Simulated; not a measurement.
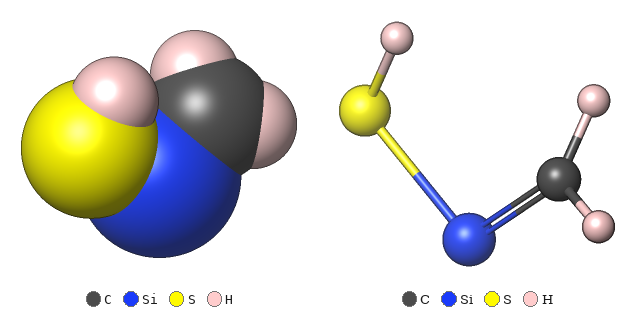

The same structure drawn twice, from different directions.

State: neutral, doublet.

Count the atoms of each element.

CH3SSi, 6 atoms: 1 carbon, 3 hydrogen, 1 sulfur and 1 silicon.

How many atoms are distinct by symmetry?

6: 1 C, 1 Si, 1 S, 1 H, 1 H, 1 H.

Give a SMILES string for it.

C=[Si]S

How many bonds of each kind are drawn?

2 C–H, 1 C–Si, 1 S–Si, 1 S–H.

The parts below concern this one geometry. Atoms keep their numbers from picture to picture. The computed structure is the end point of a PBE0-D4/def2-TZVP optimisation. No frequency run is at hand to confirm it as a minimum.

## Shape

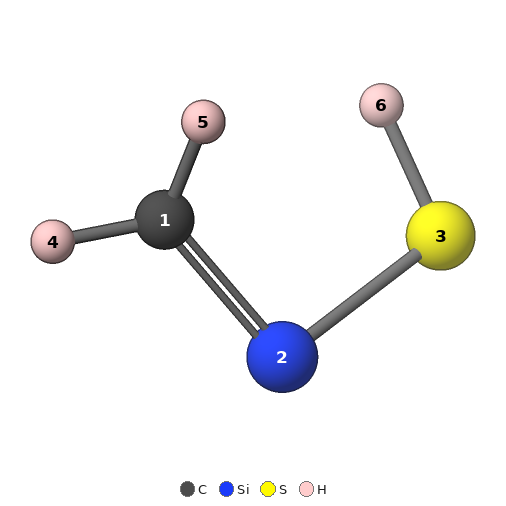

Numbered structure. No frequency run is at hand to confirm it as a minimum.

Give these bond angles: Si2–C1–H4, Si2–C1–H5, H4–C1–H5, C1–Si2–S3, Si2–S3–H6.

```
    angle  degrees
Si2–C1–H4    121.4
Si2–C1–H5    123.1
 H4–C1–H5    113.6
C1–Si2–S3    102.8
Si2–S3–H6     99.7
```

## Electronic properties

No frequency run is at hand to confirm it as a minimum. Method: UKS PBE0-D4/def2-TZVPP.

Estimate the HOMO energy (Kohn–Sham orbital).

−6.62 eV.

What is the ⟨S²⟩ of the determinant?

0.803.

## Charges

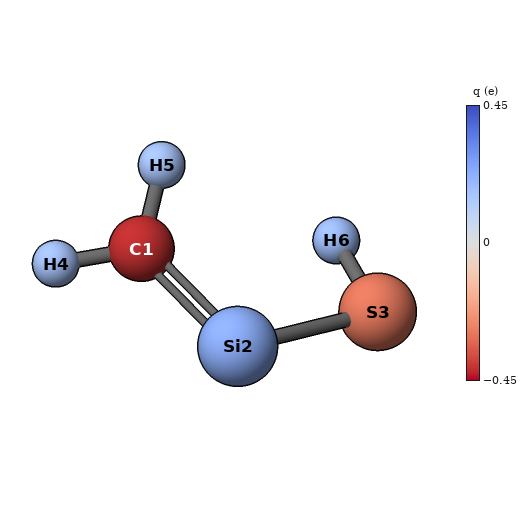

Atoms are coloured by their Mulliken charges. No frequency run is at hand to confirm it as a minimum. Properties computed with UKS PBE0-D4/def2-TZVP.

Which atom carries the highest charge (most positive or least negative)?

Si2 (0.22 e).

And the lowest?

C1 (−0.40 e).

Give the Mulliken charges atom by atom.

```json
{"atom": "C1", "value (e)": "−0.40"}
{"atom": "Si2", "value (e)": "0.22"}
{"atom": "S3", "value (e)": "−0.28"}
{"atom": "H4", "value (e)": "0.15"}
{"atom": "H5", "value (e)": "0.15"}
{"atom": "H6", "value (e)": "0.17"}
```

## Dipole moment

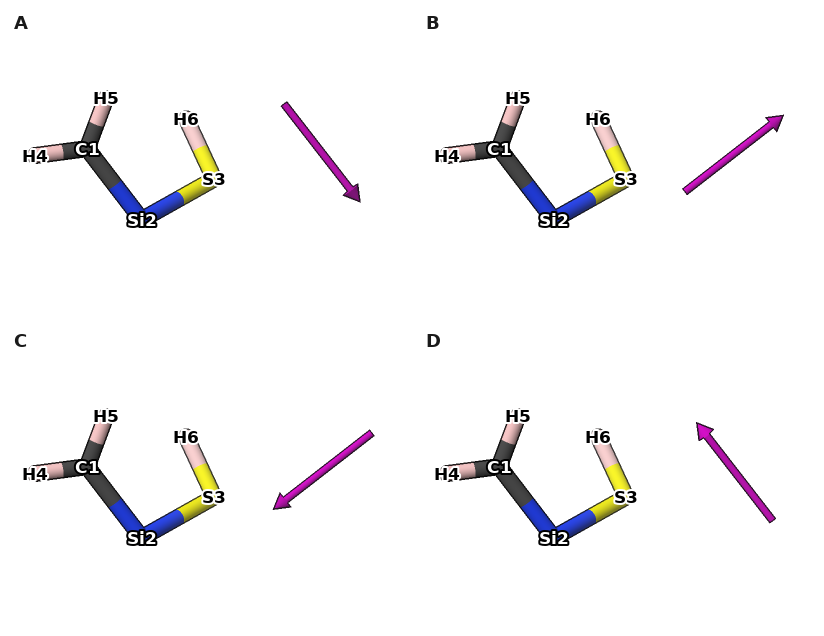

The same molecule four times, each with an arrow. No frequency run is at hand to confirm it as a minimum. Level of theory: UKS PBE0-D4/def2-TZVP.

Which arrow points along the dipole moment, from the negative to the positive end?

D. The dipole moment is 1.85 D; it points from the side of S3 to the side of H4, H5 (the outermost atoms at the two ends).

Mulliken values depend strongly on the basis set and can even reverse the polarity of a bond.

Wall time of the runs with 6 atoms in the input: PBE0-D4/def2-TZVPP, 4.4 s; PBE0-D4/def2-TZVP relaxation, 37 s. They ran on 2 threads of Arm Neoverse V2. Launch command: `dft run in.yaml --threads 2 --pin off --events-out ev --progress --plain --max-ram 4352MiB`. The times give a sense of scale, and aren't a controlled comparison. The hosts were shared, so the times are rough. The program was a development build.
